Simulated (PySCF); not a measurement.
EPR calculation of C6H5O2S

- system: C6H5O2S, multiplicity 2, SMILES C=C(C#CC([O])=O)SC
- method: UKS B3LYP, pcH-1 on C H O S, non-relativistic, mean-field spin-orbit, GIAO (PySCF 2.14.0)

It belongs to a series of runs on one base structure; here: H removed from O.

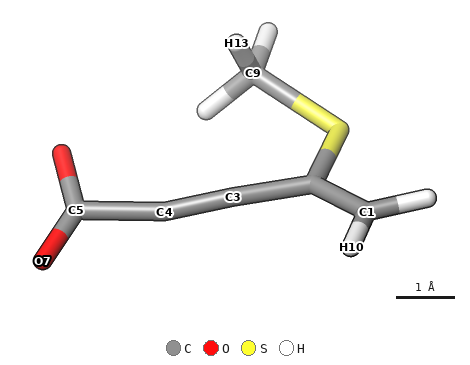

**Figure 1.** The input geometry (stick view, seen at a tilt; atoms are numbered from 1 in the order of the input). Bond lengths as drawn: C–C 1.21 to 1.52 Å, C–H 1.08 to 1.09 Å, C–O 1.21 to 1.23 Å and C–S 1.77 to 1.81 Å.

Input file:
```
{"job": {"kind": "epr", "basis": "pcH-1"}, "charge": 0, "multiplicity": 2}
C     -0.583161     2.016458     1.630046
C     -0.474558     1.151120     0.617254
C      0.595754     0.251001     0.450560
C      1.538367    -0.458649     0.200923
C      2.480773    -1.586362    -0.192193
O      1.800603    -2.306109    -0.918213
O      3.595120    -1.542282     0.268432
S     -1.686226     1.099755    -0.678022
C     -1.518025    -0.598576    -1.283929
H      0.184357     2.087824     2.380847
H     -1.442298     2.656764     1.722982
H     -2.337121    -0.755683    -1.978921
H     -1.589318    -1.291746    -0.451413
H     -0.564945    -0.723987    -1.790519
```

The first line tells a small driver script what to run in PySCF; the rest is the geometry in Å.

Run on 1 CPU thread, shared host.

Run as:
```bash
OMP_NUM_THREADS=1 python <driver script> task.json out
```

Log:
```
UKS, coarse grid
  cycle   1  E = -779.82496657  |g| = 8.58e-01
  cycle   2  E = -769.61337336  |g| = 3.08e+00
  cycle   3  E = -779.73984381  |g| = 7.75e-01
  cycle   4  E = -780.07044088  |g| = 3.36e-01
  cycle   5  E = -780.06534242  |g| = 3.86e-01
  cycle   6  E = -780.12589839  |g| = 1.92e-01
  cycle   7  E = -780.14028917  |g| = 1.22e-01
  cycle   8  E = -780.14523256  |g| = 1.18e-01
  cycle   9  E = -780.15028528  |g| = 4.57e-02
  cycle  10  E = -780.15171627  |g| = 2.59e-02
  cycle  11  E = -780.15200569  |g| = 2.21e-02
  cycle  12  E = -780.15230807  |g| = 1.93e-02
  cycle  13  E = -780.15258583  |g| = 1.34e-02
  cycle  14  E = -780.15285550  |g| = 6.44e-03
  cycle  15  E = -780.15291481  |g| = 2.60e-03
  cycle  16  E = -780.15293922  |g| = 2.27e-03
  cycle  17  E = -780.15294737  |g| = 1.27e-03
  cycle  18  E = -780.15295387  |g| = 8.16e-04
UKS, final grid
  cycle   1  E = -780.15294519  |g| = 1.97e-03
  cycle   2  E = -780.15291251  |g| = 7.93e-03
  cycle   3  E = -780.15294746  |g| = 1.34e-03
  cycle   4  E = -780.15294836  |g| = 3.10e-04
  cycle   5  E = -780.15294858  |g| = 2.96e-04
  cycle   6  E = -780.15294902  |g| = 1.79e-04
  cycle   7  E = -780.15294907  |g| = 1.05e-04
  cycle   8  E = -780.15294908  |g| = 8.25e-05
  cycle   9  E = -780.15294908  |g| = 2.60e-05
E = -780.15294908 Eh   <S^2> = 0.7683 (exact 0.7500)
g shifts (ppm)      1          2          3
  rmc          -262       -262       -262
  gc             60         32         54
  oz_so        2216       6215      16321
  total        2015       5988      16115
hyperfine (MHz)  atom isotope    a_iso     a_fc   dipolar eigenvalues
    0   13C      18.90      18.93    -18.46    -17.81     36.27
    1   13C     -20.52     -20.63     -8.96      3.65      5.30
    2   13C       9.41       9.15    -16.09    -15.24     31.33
    3   13C      26.46      26.70    -15.14    -13.87     29.01
    4   13C     -27.04     -27.04     -5.76     -0.90      6.66
    5   17O     -37.19     -35.11   -165.63     78.91     86.72
    6   17O       8.50       9.11    -15.64      5.08     10.56
    7   33S       5.31       4.97    -15.60    -13.14     28.74
    8   13C      -3.18      -3.23     -0.88     -0.06      0.94
    9    1H     -14.55     -14.55     -7.20     -1.71      8.90
   10    1H     -12.93     -12.93     -8.27     -1.30      9.57
   11    1H      -0.17      -0.19     -1.21      0.05      1.16
   12    1H       9.96       9.95     -1.61     -0.10      1.71
   13    1H      10.91      10.92     -3.05      0.05      3.01
```

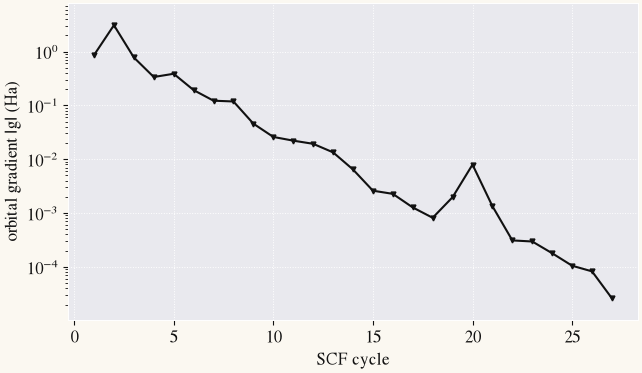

**Figure 2.** Convergence of the self-consistent field: orbital gradient |g| against the SCF cycle. All cycles printed in the log are drawn one after another.

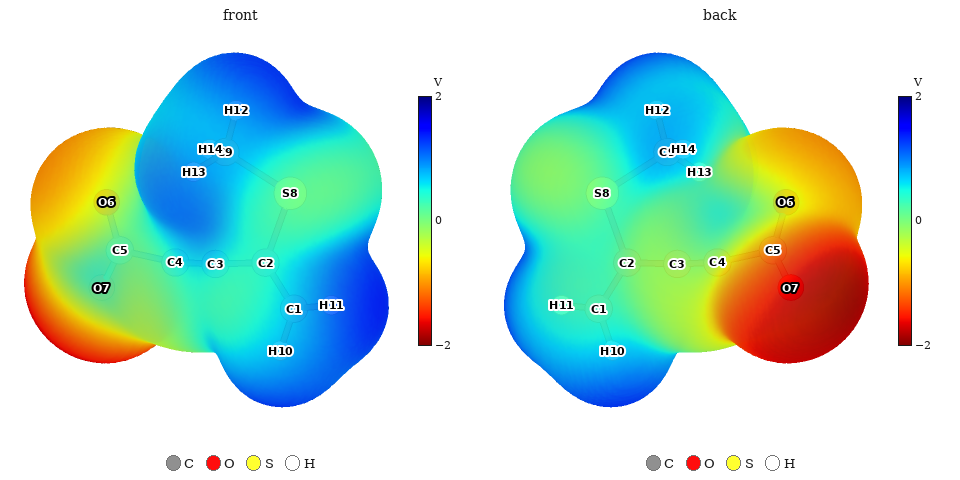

**Figure 3.** The electrostatic potential painted on the density surface at 0.001 e/bohr³, seen at a tilt and from behind; red is negative and blue positive.

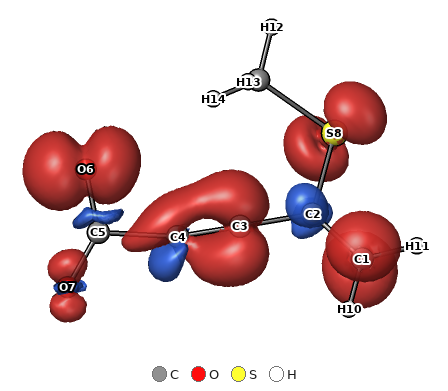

**Figure 4.** Isosurfaces of the spin density (α minus β) at +0.02 (red) and −0.02 e/Å³ (blue), seen at an oblique angle. The unpaired spin (1 electron) lies mostly on O6 (about 0.5), C1 (about 0.2), C3 (about 0.1) and S8 (about 0.1), in electrons by Hirshfeld's partition.

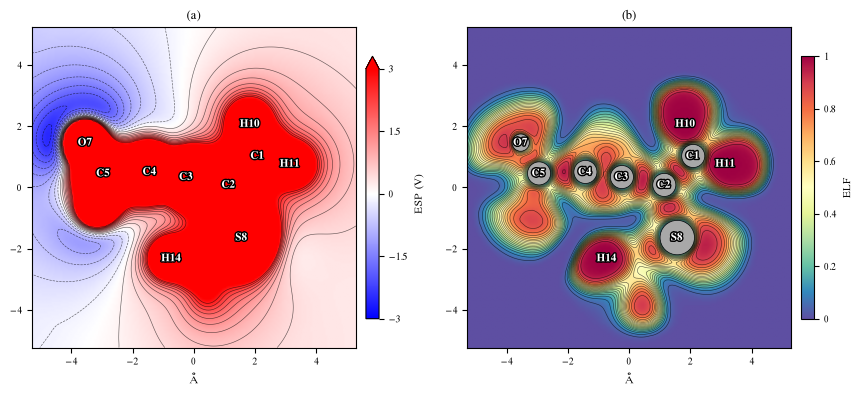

**Figure 5.** (a) molecular electrostatic potential; (b) ELF on the plane of atoms C2, C1 and H11. Grey discs, where drawn, cover atomic cores. C–C (1.21 Å): the ELF peaks at about 0.85 between the atoms (a double or triple bond). C–O (1.21 Å): the ELF peaks at about 0.85 between the atoms; a multiple bond by its length, whose ELF region spreads away from the axis. C–H (1.08 Å): the ELF climbs to about 1 towards the hydrogen, as it does in any bond to H; a covalent bond by its length. C–C (1.34 Å): the ELF peaks at about 0.95 between the atoms; a multiple bond by its length, whose ELF region spreads away from the axis.

Results in brief:

```tsv
quantity	value
outcome	converged
total energy	−780.152949 hartree
⟨S²⟩	0.768
isotropic g	2.0104
wall time	2.7 min
peak memory	1.1 GiB
```

Hardware used: one thread of Arm Neoverse V1. The machine was shared with other jobs.
